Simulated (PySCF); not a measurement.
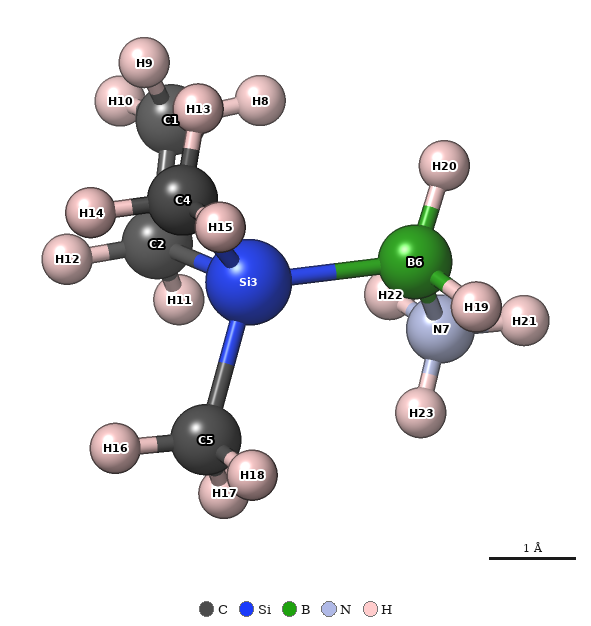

*The structure as given in the input (ball-and-stick view, seen at a tilt; atoms are numbered from 1 in the order of the input).*

Bond lengths as drawn: B–H 1.19 Å, B–N 1.65 Å, B–Si 1.99 Å, C–C 1.52 Å, C–H 1.09 to 1.10 Å, C–Si 1.92 to 1.94 Å and H–N 1.01 Å.

NMR shielding calculation, with input and output: C4H16BNSi

C4H16BNSi, SMILES CC[Si](C)(C)[BH2-][NH3+], computed with GIAO PBE0/pcSseg-1 NMR shielding, non-relativistic, gas phase (PySCF 2.14.0).

The geometry comes from this level: GFN2-xTB. It belongs to a series of runs on one base structure; here: constitutional isomer. Figures and captions count atoms from 1; the log counts them from 0 in places.

### Input
```
{"job": {"kind": "nmr", "xc": "PBE0", "basis": "pcSseg-1"}, "charge": 0, "multiplicity": 1}
C     -0.474298     2.217222     0.927287
C     -0.774910     1.315713    -0.262760
Si    -0.318582    -0.543899     0.054183
C     -1.564802    -1.173634     1.368741
C     -0.881912    -1.365844    -1.600022
B      1.622011    -0.776979     0.425128
N      2.408120     0.039746    -0.779694
H      0.577999     2.166390     1.201301
H     -1.053813     1.902104     1.790810
H     -0.722587     3.257867     0.714685
H     -0.239198     1.695810    -1.139096
H     -1.834414     1.403353    -0.505753
H     -1.366553    -0.727495     2.338679
H     -2.595075    -0.949409     1.105111
H     -1.482137    -2.249831     1.488852
H     -1.948426    -1.249599    -1.766802
H     -0.376761    -0.942325    -2.465900
H     -0.669373    -2.430422    -1.590196
H      2.017488    -1.899223     0.340320
H      2.005319    -0.274158     1.437077
H      3.412007    -0.013079    -0.644285
H      2.101949     1.006425    -0.761998
H      2.153194    -0.381749    -1.665590
```

The first line tells a small driver script what to run in PySCF; the rest is the geometry in Å.

Run on 1 CPU thread, shared host.

Run as:
```bash
OMP_NUM_THREADS=1 python <driver script> task.json out
```

### The program's output
```
coarse grid: 18040 points
cycle   1  E = -530.5625088171  dE =  2.553e-01  |g| = 6.295e-01  |ddm| = 3.969e+00
cycle   2  E = -530.5592312987  dE =  3.278e-03  |g| = 6.590e-01  |ddm| = 1.375e+00
cycle   3  E = -530.6784693745  dE = -1.192e-01  |g| = 5.088e-02  |ddm| = 6.800e-01
cycle   4  E = -530.6790868553  dE = -6.175e-04  |g| = 2.181e-02  |ddm| = 9.079e-02
cycle   5  E = -530.6792259788  dE = -1.391e-04  |g| = 4.226e-03  |ddm| = 2.831e-02
cycle   6  E = -530.6792303879  dE = -4.409e-06  |g| = 1.428e-03  |ddm| = 6.069e-03
final grid: 164912 points
cycle   7  E = -530.7152561562  dE = -5.609e-05  |g| = 1.036e-02  |ddm| = 3.557e-02
cycle   8  E = -530.7152481152  dE =  8.041e-06  |g| = 1.206e-02  |ddm| = 1.803e-02
cycle   9  E = -530.7152827893  dE = -3.467e-05  |g| = 6.737e-04  |ddm| = 9.348e-03
cycle  10  E = -530.7152828896  dE = -1.003e-07  |g| = 2.227e-04  |ddm| = 7.293e-04
cycle  11  E = -530.7152829008  dE = -1.117e-08  |g| = 4.611e-05  |ddm| = 2.146e-04
cycle  12  E = -530.7152829012  dE = -4.536e-10  |g| = 1.727e-05  |ddm| = 6.585e-05
```

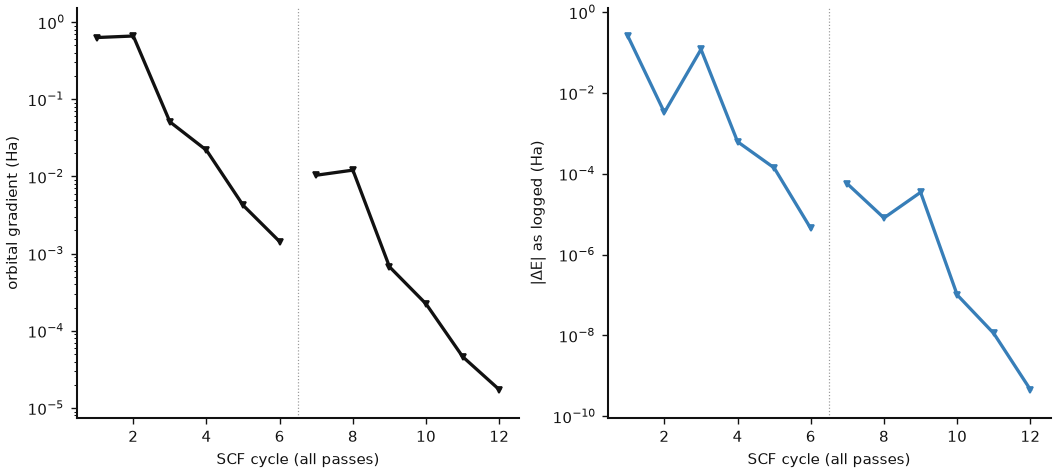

*Convergence of the self-consistent field: orbital gradient and size of the energy change against the SCF cycle. The dotted line marks the change from a coarse to the final integration grid.*

The first 6 cycles use a coarse grid, the final grid takes over at cycle 7, and the field converges after 12 cycles in all.

```
converged SCF energy = -530.7152829012

GIAO shielding tensors (ppm)
atom      isotropic    diamagn.    paramagn.     s11        s22        s33       span
  0 C      175.305     247.660     -72.355    168.094    171.605    186.215     18.122
  1 C      174.418     255.365     -80.947    166.635    169.569    187.051     20.416
  2 Si     361.639     881.975    -520.337    337.012    364.503    383.402     46.390
  3 C      190.263     253.497     -63.234    184.115    190.185    196.489     12.374
  4 C      187.726     254.672     -66.946    181.548    186.242    195.388     13.841
  5 B      129.221     196.019     -66.798    111.510    120.135    156.017     44.507
  6 N      232.449     317.557     -85.108    215.688    239.879    241.779     26.091
  7 H       30.834      31.800      -0.966     25.614     30.656     36.232     10.618
  8 H       30.620      31.219      -0.599     25.404     30.096     36.361     10.957
  9 H       30.380      29.031       1.349     25.065     27.535     38.541     13.476
 10 H       31.616      35.310      -3.694     28.118     30.528     36.201      8.083
 11 H       31.106      34.048      -2.942     26.560     30.283     36.476      9.916
 12 H       31.558      32.175      -0.617     26.719     29.556     38.399     11.680
 13 H       31.877      31.943      -0.066     27.681     29.151     38.799     11.117
 14 H       31.714      31.207       0.507     27.098     28.979     39.066     11.967
 15 H       31.751      32.480      -0.729     27.428     29.579     38.248     10.820
 16 H       32.219      33.560      -1.340     27.983     30.402     38.274     10.292
 17 H       31.847      31.914      -0.067     27.601     28.485     39.456     11.855
 18 H       29.659      32.179      -2.519     26.070     29.955     32.953      6.883
 19 H       29.486      32.502      -3.016     26.407     29.886     32.165      5.758
 20 H       28.475      27.404       1.071     20.872     24.317     40.236     19.364
 21 H       28.835      32.926      -4.092     21.291     27.852     37.362     16.072
 22 H       28.910      31.699      -2.789     21.891     27.165     37.673     15.782
```

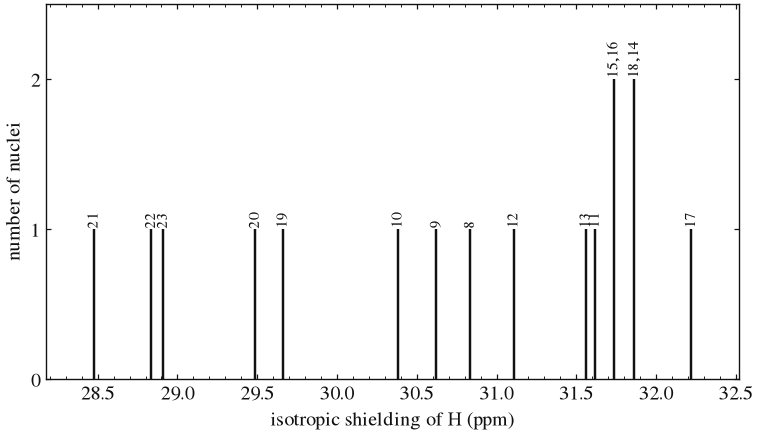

*Isotropic shieldings of the hydrogen nuclei in this fixed geometry, labelled by atom number; shielding grows to the right, so chemical shift grows to the left.*

The least shielded is H21 (28.5 ppm), the most shielded H17 (32.2 ppm).

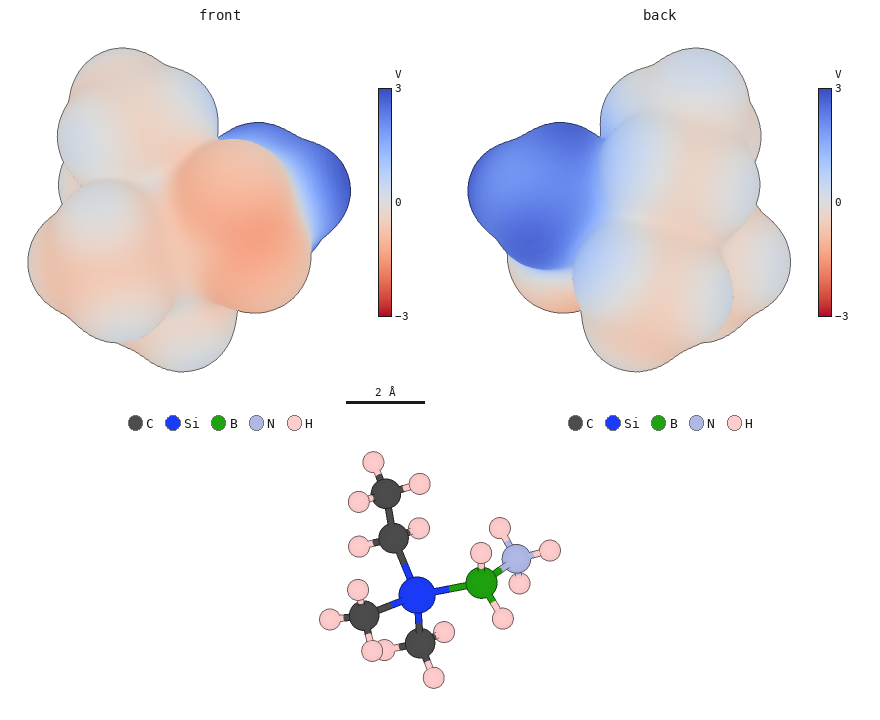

*The electrostatic potential painted on the density surface at 0.002 e/bohr³, seen face on and from behind; red is negative and blue positive. The bare structure is drawn below in the same view.*

Its dipole moment is 4.96 D.

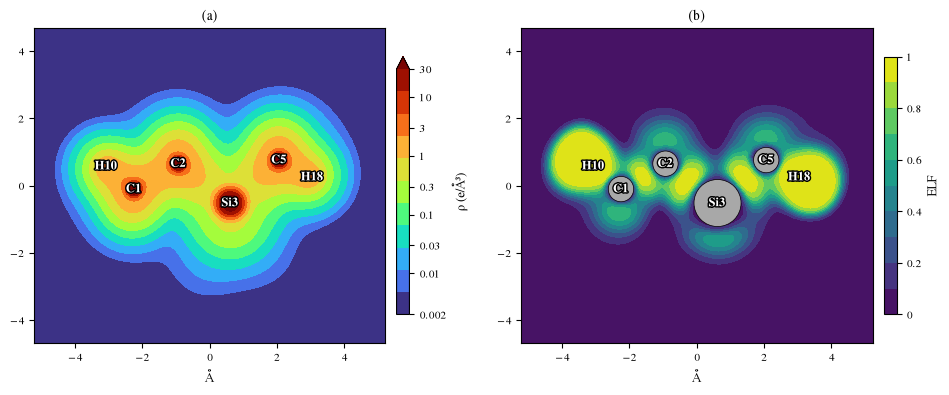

*(a) electron density; (b) ELF on the plane of atoms Si3, C5 and H18. Grey discs, where drawn, cover atomic cores.*

### Results in brief

| quantity | value |
| --- | --- |
| outcome | converged |
| total energy | −530.715283 hartree |
| HOMO | −6.59 eV |
| LUMO | −0.04 eV |
| dipole moment | 4.96 D |
| isotropic shielding, C | 174.4 to 190.3 ppm |
| isotropic shielding, Si | 361.6 ppm |
| isotropic shielding, B | 129.2 ppm |
| isotropic shielding, N | 232.4 ppm |
| isotropic shielding, H | 28.5 to 32.2 ppm |
| wall time | 86 s |
| peak memory | 0.93 GiB |

Hardware used: one thread of Arm Neoverse N1. The machine was shared with other jobs.
